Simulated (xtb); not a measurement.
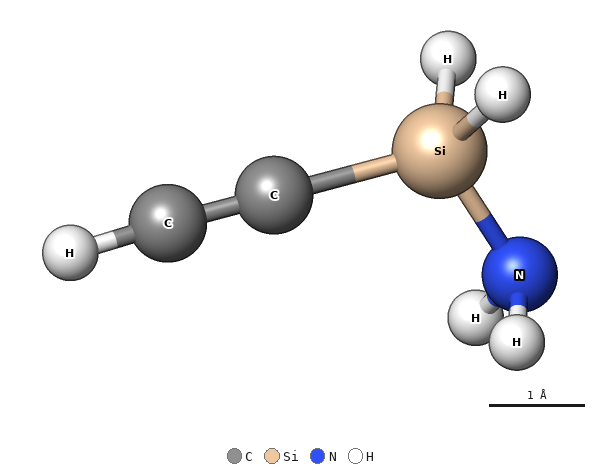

**Figure 1.** The input geometry (ball-and-stick view, seen at a tilt). Bond lengths as drawn: C–C 1.18 Å, C–H 1.11 Å, C–Si 1.85 Å, H–N 1.01 to 1.08 Å, H–Si 1.49 to 1.53 Å and N–Si 1.63 Å.

Run report: C₂H₅NSi, geometry relaxation (part 1 of 3)

C₂H₅NSi, SMILES C#C[SiH2]N, computed with GFN2-xTB (xtb 6.7.1).

The geometry: force field.

Input (input.sdf)
```

     RDKit          3D

  9  8  0  0  0  0  0  0  0  0999 V2000
   -0.0465    0.4779   -2.2452 C   0  0  0  0  0  0  0  0  0  0  0  0
    0.1554    0.4139   -1.0887 C   0  0  0  0  0  0  0  0  0  0  0  0
    0.5102    0.2444    0.7161 Si  0  0  0  0  0  4  0  0  0  0  0  0
   -0.5100   -0.8322    1.3904 N   0  0  0  0  0  0  0  0  0  0  0  0
   -0.3169    0.6111   -3.3125 H   0  0  0  0  0  0  0  0  0  0  0  0
    0.3806    1.5425    1.4412 H   0  0  0  0  0  0  0  0  0  0  0  0
    1.9110   -0.3350    0.9507 H   0  0  0  0  0  0  0  0  0  0  0  0
   -0.4821   -1.7023    0.8767 H   0  0  0  0  0  0  0  0  0  0  0  0
   -1.5133   -0.4667    1.2542 H   0  0  0  0  0  0  0  0  0  0  0  0
  2  1  3  0
  3  2  1  0
  4  3  1  0
  5  1  1  0
  6  3  1  0
  7  3  1  0
  8  4  1  0
  9  4  1  0
M  END
$$$$
```

Machine: 1 thread of Arm Neoverse V1, 24 GiB of memory available, shared host.

Command:
```bash
xtb --opt --chrg 0 -u 0 --json --gfn 2 --parallel 1 -- input.sdf | tee xtb.out
```

What the program printed
```
* xtb version 6.7.1
   ID    Z sym.   atoms
    1    6 C      1, 2
    2   14 Si     3
    3    7 N      4
    4    1 H      5-9

           -------------------------------------------------
          |                Calculation Setup                |
           -------------------------------------------------

          program call               : xtb --opt --chrg 0 -u 0 --json --gfn 2 --parallel 1 -- input.sdf
          coordinate file            : input.sdf
          omp threads                :                     1

           -------------------------------------------------
          |                 G F N 2 - x T B                 |
           -------------------------------------------------

      * Hamiltonian:
        H0-scaling (s, p, d)           1.850000    2.230000    2.230000
        zeta-weighting                 0.500000
      * Dispersion:
        s8                             2.700000
        a1                             0.520000
        a2                             5.000000
        s9                             5.000000
      * Repulsion:
        kExp                           1.500000    1.000000
        rExp                           1.000000
      * Coulomb:
        alpha                          2.000000
        third order                    shell-resolved
        anisotropic                    true
        a3                             3.000000
        a5                             4.000000
        cn-shift                       1.200000
        cn-exp                         4.000000
        max-rad                        5.000000

          ...................................................
          :                      SETUP                      :
          :.................................................:
          :  # basis functions                  27          :
          :  # atomic orbitals                  26          :
          :  # shells                           14          :
          :  # electrons                        22          :
          :  max. iterations                   250          :
          :  Hamiltonian                  GFN2-xTB          :
          :  restarted?                      false          :
          :  GBSA solvation                  false          :
          :  PC potential                    false          :
          :  electronic temp.          300.0000000     K    :
          :  accuracy                    1.0000000          :
          :  -> integral cutoff          0.2500000E+02      :
          :  -> integral neglect         0.1000000E-07      :
          :  -> SCF convergence          0.1000000E-05 Eh   :
          :  -> wf. convergence          0.1000000E-03 e    :
          :  Broyden damping             0.4000000          :
          :  net charge                          0          :
          :  unpaired electrons                  0          :
          ...................................................

 iter      E             dE          RMSdq      gap      omega  full diag
   1    -11.5900064 -0.115900E+02  0.774E+00    4.82       0.0  T
   2    -11.6251724 -0.351660E-01  0.457E+00    5.33       1.0  T
   3    -11.6230806  0.209185E-02  0.183E+00    5.50       1.0  T
   4    -11.6210954  0.198520E-02  0.117E+00    5.31       1.0  T
   5    -11.6263305 -0.523511E-02  0.641E-01    5.37       1.0  T
   6    -11.6286407 -0.231025E-02  0.235E-01    5.34       1.0  T
   7    -11.6286736 -0.328305E-04  0.133E-01    5.32       1.0  T
   8    -11.6286827 -0.910987E-05  0.245E-02    5.31       1.4  T
   9    -11.6286832 -0.488758E-06  0.600E-03    5.31       5.6  T
  10    -11.6286832 -0.153195E-07  0.336E-03    5.31       9.9  T
  11    -11.6286832 -0.906608E-08  0.535E-04    5.31      62.3  T
  12    -11.6286832  0.144707E-09  0.320E-04    5.31     104.1  T

   *** convergence criteria satisfied after 12 iterations ***

         #    Occupation            Energy/Eh            Energy/eV
      -------------------------------------------------------------
         1        2.0000           -0.7265488             -19.7704
       ...           ...                  ...                  ...
         5        2.0000           -0.5068106             -13.7910
         6        2.0000           -0.4623624             -12.5815
         7        2.0000           -0.4320472             -11.7566
         8        2.0000           -0.4257334             -11.5848
         9        2.0000           -0.4156429             -11.3102
        10        2.0000           -0.4050121             -11.0209
        11        2.0000           -0.3955114             -10.7624 (HOMO)
        12                         -0.2002900              -5.4502 (LUMO)
        13                         -0.1899595              -5.1691
        14                         -0.1433575              -3.9010
        15                         -0.1127947              -3.0693
        16                         -0.0744575              -2.0261
       ...                                ...                  ...
        26                          1.4795967              40.2619
      -------------------------------------------------------------
                  HL-Gap            0.1952213 Eh            5.3122 eV
             Fermi-level           -0.2979007 Eh           -8.1063 eV

 SCC (total)                   0 d,  0 h,  0 min,  0.004 sec
 SCC setup                      ...        0 min,  0.000 sec (  1.730%)
 Dispersion                     ...        0 min,  0.000 sec (  1.035%)
 classical contributions        ...        0 min,  0.000 sec (  0.180%)
 integral evaluation            ...        0 min,  0.001 sec ( 13.650%)
 iterations                     ...        0 min,  0.002 sec ( 57.639%)
 molecular gradient             ...        0 min,  0.001 sec ( 23.542%)
 printout                       ...        0 min,  0.000 sec (  1.926%)

         :::::::::::::::::::::::::::::::::::::::::::::::::::::
         ::                     SUMMARY                     ::
         :::::::::::::::::::::::::::::::::::::::::::::::::::::
         :: total energy             -11.392837082010 Eh    ::
         :: gradient norm              0.184678116061 Eh/a0 ::
         :: HOMO-LUMO gap              5.312243324515 eV    ::
         ::.................................................::
         :: SCC energy               -11.628679326314 Eh    ::
         :: -> isotropic ES            0.025276299923 Eh    ::
         :: -> anisotropic ES          0.003222787316 Eh    ::
         :: -> anisotropic XC          0.012908272770 Eh    ::
         :: -> dispersion             -0.004767583063 Eh    ::
         :: repulsion energy           0.235842244304 Eh    ::
         :: add. restraining           0.000000000000 Eh    ::
         :: total charge              -0.000000000000 e     ::
         :::::::::::::::::::::::::::::::::::::::::::::::::::::

      -----------------------------------------------------------
     |                   =====================                   |
     |                        A N C O P T                        |
     |                   =====================                   |
     |               Approximate Normal Coordinate               |
     |                Rational Function Optimizer                |
      -----------------------------------------------------------

          ...................................................
          :                      SETUP                      :
          :.................................................:
          :   optimization level            normal          :
          :   max. optcycles                   200          :
          :   ANC micro-cycles                  20          :
          :   degrees of freedom                21          :
          :.................................................:
          :   RF solver                   davidson          :
          :   write xtbopt.log                true          :
          :   linear?                        false          :
          :   energy convergence         0.5000000E-05 Eh   :
          :   grad. convergence          0.1000000E-02 Eh/α :
          :   maximum RF displ.          1.0000000          :
          :   Hlow (freq-cutoff)         0.1000000E-01      :
          :   Hmax (freq-cutoff)         5.0000000          :
          :   S6 in model hess.         20.0000000          :
          ...................................................

generating ANC from exact Hessian ...
Using Lindh-Hessian (1995)
 Shifting diagonal of input Hessian by    9.9286987507392274E-003
 Lowest  eigenvalues of input Hessian
    0.000000    0.000000    0.000000    0.000000    0.000000    0.000000
    0.010000    0.010283    0.019668    0.024311    0.027305    0.034177
    0.036545    0.040575    0.098009    0.136096    0.167480    0.186339
 Highest eigenvalues
    0.614562    0.761624    0.861666    1.220692    1.714095    2.463938

........................................................................
.............................. CYCLE    1 ..............................
........................................................................

 iter      E             dE          RMSdq      gap      omega  full diag
   1    -11.6286832 -0.116287E+02  0.563E-05    5.31       0.0  T
   2    -11.6286832 -0.239631E-11  0.331E-05    5.31    1008.3  T
   3    -11.6286832  0.369482E-12  0.274E-05    5.31    1217.3  T
     SCC iter.                  ...        0 min,  0.001 sec
     gradient                   ...        0 min,  0.001 sec
 * total energy  :   -11.3928371 Eh     change       -0.3280878E-09 Eh
   gradient norm :     0.1846779 Eh/α   predicted     0.0000000E+00 (-100.00%)
   displ. norm   :     0.2587648 α      lambda       -0.2572561E-01
   maximum displ.:     0.1647148 α      in ANC's #7, #8, #20, ...

........................................................................
.............................. CYCLE    2 ..............................
........................................................................

 iter      E             dE          RMSdq      gap      omega  full diag
   1    -11.6209220 -0.116209E+02  0.636E-01    5.19       0.0  T
   2    -11.6210742 -0.152230E-03  0.435E-01    5.10       1.0  T
   3    -11.6207439  0.330329E-03  0.284E-01    5.09       1.0  T
   4    -11.6208671 -0.123185E-03  0.188E-01    5.10       1.0  T
   5    -11.6211389 -0.271833E-03  0.485E-02    5.09       1.0  T
   6    -11.6211398 -0.887328E-06  0.163E-02    5.10       2.0  T
   7    -11.6211405 -0.692630E-06  0.666E-03    5.10       5.0  T
   8    -11.6211405 -0.241882E-07  0.117E-03    5.10      28.4  T
   9    -11.6211405 -0.756668E-09  0.488E-04    5.10      68.4  T
  10    -11.6211405 -0.115092E-09  0.230E-04    5.10     144.6  T
     SCC iter.                  ...        0 min,  0.001 sec
     gradient                   ...        0 min,  0.001 sec
 * total energy  :   -11.4093782 Eh     change       -0.1654113E-01 Eh
   gradient norm :     0.0560560 Eh/α   predicted    -0.1372409E-01 ( -17.03%)
   displ. norm   :     0.2657845 α      lambda       -0.6040037E-02
   maximum displ.:     0.1682328 α      in ANC's #2, #7, #1, ...

........................................................................
.............................. CYCLE    3 ..............................
........................................................................

 iter      E             dE          RMSdq      gap      omega  full diag
   1    -11.6331323 -0.116331E+02  0.437E-01    5.16       0.0  T
   2    -11.6332306 -0.982401E-04  0.311E-01    5.07       1.0  T
   3    -11.6332089  0.216183E-04  0.153E-01    5.08       1.0  T
   4    -11.6330944  0.114545E-03  0.135E-01    5.08       1.0  T
   5    -11.6332435 -0.149071E-03  0.367E-02    5.08       1.0  T
   6    -11.6332450 -0.154193E-05  0.171E-02    5.08       2.0  T
   7    -11.6332451 -0.789211E-07  0.610E-03    5.08       5.5  T
   8    -11.6332451 -0.183114E-07  0.143E-03    5.08      23.3  T
   9    -11.6332451 -0.401537E-09  0.398E-04    5.08      83.7  T
  10    -11.6332451 -0.290310E-10  0.131E-04    5.08     255.2  T
     SCC iter.                  ...        0 min,  0.001 sec
     gradient                   ...        0 min,  0.001 sec
 * total energy  :   -11.4121502 Eh     change       -0.2771959E-02 Eh
   gradient norm :     0.0159473 Eh/α   predicted    -0.3233358E-02 (  16.65%)
   displ. norm   :     0.3987284 α      lambda       -0.3408479E-02
   maximum displ.:     0.3104552 α      in ANC's #1, #2, #7, ...

........................................................................
.............................. CYCLE    4 ..............................
........................................................................

 iter      E             dE          RMSdq      gap      omega  full diag
   1    -11.6241321 -0.116241E+02  0.876E-01    4.87       0.0  T
   2    -11.6241004  0.317093E-04  0.543E-01    4.84       1.0  T
   3    -11.6222845  0.181584E-02  0.461E-01    4.83       1.0  T
   4    -11.6242299 -0.194540E-02  0.393E-02    4.84       1.0  T
   5    -11.6242356 -0.564129E-05  0.205E-02    4.84       1.6  T
   6    -11.6242357 -0.122603E-06  0.995E-03    4.84       3.3  T
   7    -11.6242358 -0.995897E-07  0.424E-03    4.84       7.9  T
   8    -11.6242358 -0.793986E-08  0.123E-03    4.84      27.1  T
   9    -11.6242358 -0.502544E-09  0.343E-04    4.84      97.2  T
  10    -11.6242358 -0.129976E-10  0.872E-05    4.84     382.1  T
     SCC iter.                  ...        0 min,  0.001 sec
     gradient                   ...        0 min,  0.001 sec
 * total energy  :   -11.4109019 Eh     change        0.1248280E-02 Eh
   gradient norm :     0.0464579 Eh/α   predicted    -0.1975181E-02 (-258.23%)
   displ. norm   :     0.2358951 α      lambda       -0.4471828E-02
   maximum displ.:     0.2080791 α      in ANC's #2, #1, #7, ...
```

Timing: the xtb run behind this (9 atoms in its input) took 0.06 s on one thread of Arm Neoverse V1. The machine was shared with other jobs, which can slow a run.
